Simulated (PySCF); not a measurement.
**NMR shielding calculation, with input and output: C2H11FGe2**

- system: C2H11FGe2
- method: GIAO PBE0/pcSseg-1 NMR shielding, non-relativistic, gas phase (PySCF 2.14.0)

The geometry comes from this level: GFN2-xTB, MD frame. Figures and captions count atoms from 1; the log counts them from 0 in places.

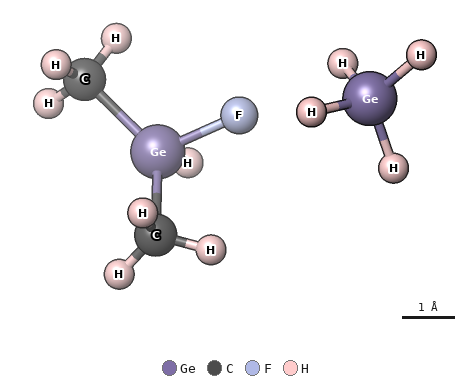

Figure 1. The structure as given in the input (ball-and-stick view, seen at a tilt). Sticks mark near contacts.

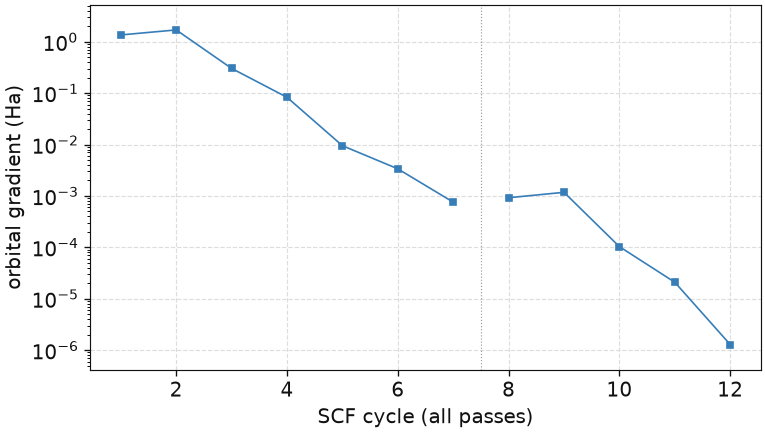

Figure 2. Convergence of the self-consistent field: orbital gradient against the SCF cycle. The dotted line marks the change from a coarse to the final integration grid. The first 7 cycles use a coarse grid, the final grid takes over at cycle 8, and the field converges after 12 cycles in all.

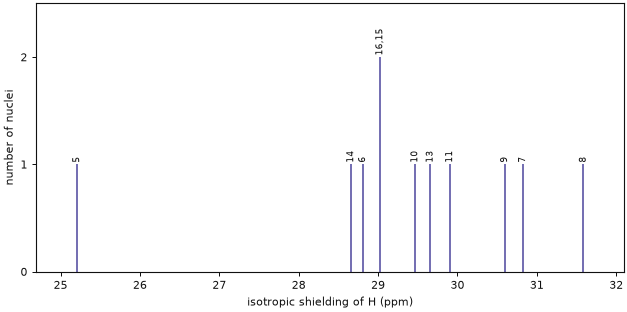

Figure 3. Isotropic shieldings of the hydrogen nuclei in this fixed geometry, labelled by atom number; shielding grows to the right, so chemical shift grows to the left. The least shielded is H5 (25.2 ppm), the most shielded H8 (31.6 ppm).

The input and output of the run follow.

Input file
```
{"job": {"kind": "nmr", "xc": "PBE0", "basis": "pcSseg-1", "pop": false}, "charge": 0, "multiplicity": 1, "parts": [{"atoms": "0-10", "charge": 0, "multiplicity": 1}, {"atoms": "11-15", "charge": 0, "multiplicity": 1}]}
Ge    -0.830614    -2.274077    -0.218133
C     -2.349189    -2.679223     1.010911
F     -0.771184    -0.546003    -0.679569
C      1.123574    -2.597019     0.080800
H     -1.393889    -2.609781    -1.643857
H     -3.178428    -2.077339     0.492550
H     -2.172278    -2.534326     2.052539
H     -2.517770    -3.723486     0.862827
H      1.369766    -3.655896     0.057216
H      1.340635    -2.096049     1.077815
H      1.607180    -1.938356    -0.661210
Ge     1.130865     2.709044    -0.329089
H      1.621964     2.153089     0.911934
H      1.103397     4.201527    -0.203392
H     -0.191112     2.157994    -0.549523
H      2.029945     2.155058    -1.357874
```

The first line tells a small driver script what to run in PySCF; the rest is the geometry in Å.

Launch command:
```bash
OMP_NUM_THREADS=1 python <driver script> task.json out
```

Log
```
coarse grid: 57688 points
cycle   1  E = -4335.3334498515  dE = -1.493e+00  |g| = 1.357e+00  |ddm| = 3.432e+00
cycle   2  E = -4335.1465806972  dE =  1.869e-01  |g| = 1.698e+00  |ddm| = 1.603e+00
cycle   3  E = -4335.4810867336  dE = -3.345e-01  |g| = 3.030e-01  |ddm| = 1.150e+00
cycle   4  E = -4335.4938119299  dE = -1.273e-02  |g| = 8.297e-02  |ddm| = 2.039e-01
cycle   5  E = -4335.4946700402  dE = -8.581e-04  |g| = 9.497e-03  |ddm| = 5.669e-02
cycle   6  E = -4335.4946904772  dE = -2.044e-05  |g| = 3.368e-03  |ddm| = 1.229e-02
cycle   7  E = -4335.4946924956  dE = -2.018e-06  |g| = 7.573e-04  |ddm| = 2.499e-03
final grid: 119192 points
cycle   8  E = -4335.4946883628  dE = -2.245e-08  |g| = 9.223e-04  |ddm| = 1.376e-03
cycle   9  E = -4335.4946883172  dE =  4.566e-08  |g| = 1.176e-03  |ddm| = 1.139e-03
cycle  10  E = -4335.4946884460  dE = -1.289e-07  |g| = 1.032e-04  |ddm| = 6.132e-04
cycle  11  E = -4335.4946884477  dE = -1.720e-09  |g| = 2.093e-05  |ddm| = 7.261e-05
cycle  12  E = -4335.4946884478  dE = -6.094e-11  |g| = 1.286e-06  |ddm| = 1.608e-05
converged SCF energy = -4335.4946884478

GIAO shielding tensors (ppm)
atom      isotropic    diamagn.    paramagn.     s11        s22        s33       span
  0 Ge    1209.631    2757.249   -1547.619   1032.111   1270.754   1326.027    293.916
  1 C      176.562     253.413     -76.851    163.169    174.414    192.101     28.932
  2 F      381.074     485.216    -104.142    333.123    380.114    429.984     96.862
  3 C      176.249     257.105     -80.856    162.405    177.112    189.229     26.824
  4 H       25.204      29.069      -3.866     18.723     21.444     35.443     16.720
  5 H       28.805      28.727       0.079     24.135     26.862     35.420     11.285
  6 H       30.821      31.758      -0.937     26.139     28.102     38.220     12.081
  7 H       31.585      27.292       4.294     27.076     28.893     38.788     11.712
  8 H       30.594      28.325       2.268     25.656     27.354     38.772     13.116
  9 H       29.463      32.422      -2.959     26.038     26.995     35.357      9.320
 10 H       29.902      33.209      -3.307     25.143     28.156     36.407     11.264
 11 Ge    1685.961    2760.670   -1074.709   1646.168   1683.393   1728.322     82.154
 12 H       29.656      33.108      -3.452     22.656     24.798     41.516     18.860
 13 H       28.656      29.974      -1.318     22.458     22.572     40.938     18.480
 14 H       29.031      32.700      -3.669     21.076     24.192     41.826     20.750
 15 H       29.013      31.420      -2.407     22.331     24.229     40.480     18.149
```

Summary

- outcome: converged
- total energy: −4335.494688 hartree
- HOMO: −8.51 eV
- LUMO: 0.37 eV
- dipole moment: 3.24 D
- isotropic shielding, Ge: 1209.6 to 1686.0 ppm
- isotropic shielding, C: 176.2 to 176.6 ppm
- isotropic shielding, F: 381.1 ppm
- isotropic shielding, H: 25.2 to 31.6 ppm
- hardware: 1 CPU thread, shared host
- wall time: 26 s
- peak memory: 1 GiB

Remarks

Spin–orbit coupling is left out, which matters for the heavy atoms.

Hardware used: one thread of Arm Neoverse V2. The machine was shared with other jobs.
